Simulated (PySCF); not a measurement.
**AlClF3 (charge −1): geometry relaxation**

- system: AlClF3, charge −1
- method: PBE0-D3(BJ)/def2-TZVPD geometry optimisation, gas phase (PySCF 2.14.0)

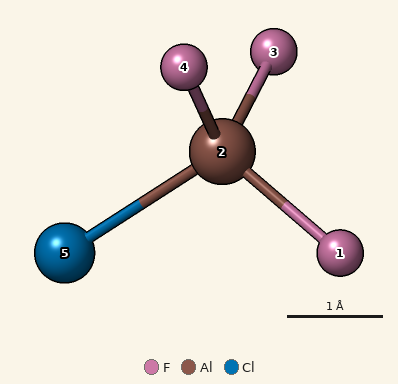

*The starting structure (ball-and-stick view, seen at a tilt; atoms are numbered from 1 in the order of the input). Sticks mark near contacts.*

Bond lengths as drawn: Al–Cl 2.10 Å and Al–F 1.68 to 1.69 Å.

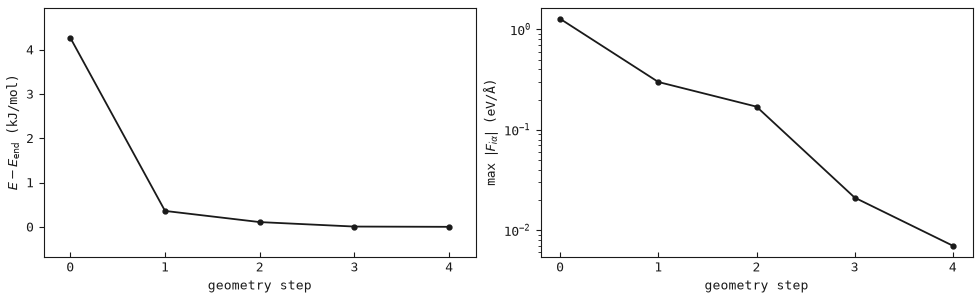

*Progress of the relaxation, step by step (steps are counted from 0).*

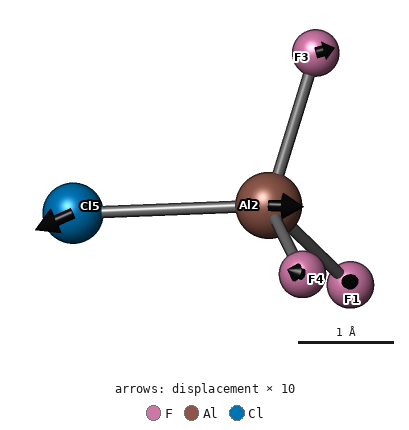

*The starting structure with the displacements as black arrows, magnified 10 times (ball-and-stick view, seen at a tilt). The two geometries are laid on each other by the best rigid fit.*

The atom that moves furthest after the best rigid fit is Cl5 (0.044 Å). Largest moves by element: Cl 0.044 Å, Al 0.038 Å, F 0.021 Å. Among the contacts that change: Al2–Cl5 2.100 → 2.178 Å, Al2–F4 1.692 → 1.682 Å. Among the angles that change: F1–Al2–F4 107.5° → 110.0°, F4–Al2–Cl5 110.9° → 108.9°. Over 4 geometry steps the energy falls by 4.27 kJ/mol. The largest force component goes from 1.3 to 0.007 eV/Å. (Atoms are counted from 1 in the order of the input.)

The input and output of the run follow.

**Input file**
```
{"job": {"xc": "PBE0", "basis": "def2-TZVPD", "d3": "d3bj", "grid": 2, "kind": "geom", "shake": 0.01}, "charge": -1, "multiplicity": 1, "parts": [{"atoms": "0-3", "charge": 0, "multiplicity": 1}, {"atoms": "4-4", "charge": -1, "multiplicity": 1}]}
F      0.353091     0.088131    -1.533972
Al    -0.438978     0.059374    -0.040198
F     -0.081634     1.459579     0.817517
F      0.137806    -1.281518     0.815700
Cl    -2.515541    -0.068180    -0.323935
```

The first line tells a small driver script what to run in PySCF; the rest is the geometry in Å.

Launch command:
```bash
OMP_NUM_THREADS=1 python <driver script> task.json out
```

**Log**
```
step   0  E = -1002.18084137  max force = 0.024762
step   1  E = -1002.18232988  max force = 0.005818
step   2  E = -1002.18242596  max force = 0.003307
step   3  E = -1002.18246441  max force = 0.000410
step   4  E = -1002.18246671  max force = 0.000135
optimisation converged
```

**Trajectory as extended XYZ (Å, eV, eV/Å), 5 frames, from step=0 to step=4**
```
5
Properties=species:S:1:pos:R:3:forces:R:3 step=0 energy=-27270.72974
F     0.3531    0.0881   -1.5340   -0.1229   0.0488   0.0485
Al   -0.4390    0.0594   -0.0402    1.2733  -0.1486   0.0495
F    -0.0816    1.4596    0.8175   -0.0075   0.0976   0.0556
F     0.1378   -1.2815    0.8157   -0.1520   0.0894  -0.0207
Cl   -2.5155   -0.0682   -0.3239   -0.9910  -0.0872  -0.1330
5
Properties=species:S:1:pos:R:3:forces:R:3 step=1 energy=-27270.77024
F     0.2060    0.2491   -1.5749    0.0549  -0.0426   0.0287
Al   -0.4960   -0.0293   -0.0735   -0.2992   0.0297  -0.0184
F    -0.1541    1.2420    0.9730    0.0245  -0.0129  -0.0088
F     0.0106   -1.4873    0.5896    0.0873  -0.0007  -0.0265
Cl   -2.6682   -0.1512   -0.3576    0.1325   0.0265   0.0250
5
Properties=species:S:1:pos:R:3:forces:R:3 step=2 energy=-27270.77285
F     0.2083    0.2428   -1.5710    0.0276  -0.0242  -0.0039
Al   -0.5042   -0.0291   -0.0736   -0.1700   0.0121  -0.0086
F    -0.1542    1.2414    0.9707    0.0028   0.0038   0.0041
F     0.0198   -1.4835    0.5850    0.0434  -0.0092  -0.0128
Cl   -2.6714   -0.1483   -0.3545    0.0962   0.0174   0.0212
5
Properties=species:S:1:pos:R:3:forces:R:3 step=3 energy=-27270.77390
F     0.2078    0.2339   -1.5701   -0.0017  -0.0025  -0.0153
Al   -0.5120   -0.0288   -0.0740   -0.0113  -0.0045  -0.0013
F    -0.1567    1.2427    0.9677   -0.0085   0.0090   0.0055
F     0.0311   -1.4798    0.5793    0.0005  -0.0060   0.0009
Cl   -2.6717   -0.1447   -0.3462    0.0211   0.0038   0.0102
5
Properties=species:S:1:pos:R:3:forces:R:3 step=4 energy=-27270.77396
F     0.2053    0.2321   -1.5724   -0.0044  -0.0009  -0.0061
Al   -0.5121   -0.0289   -0.0743    0.0070  -0.0036  -0.0010
F    -0.1575    1.2440    0.9664   -0.0038   0.0046   0.0007
F     0.0335   -1.4793    0.5785   -0.0012  -0.0006   0.0004
Cl   -2.6708   -0.1446   -0.3415    0.0025   0.0005   0.0060
```

**Results in brief**

- outcome: converged
- total energy: −1002.182467 hartree
- point group: C3v
- hardware: 1 CPU thread, shared host
- wall time: 1.7 min
- peak memory: 0.71 GiB

Hardware: one thread of Arm Neoverse N1. The machine was shared with other jobs.
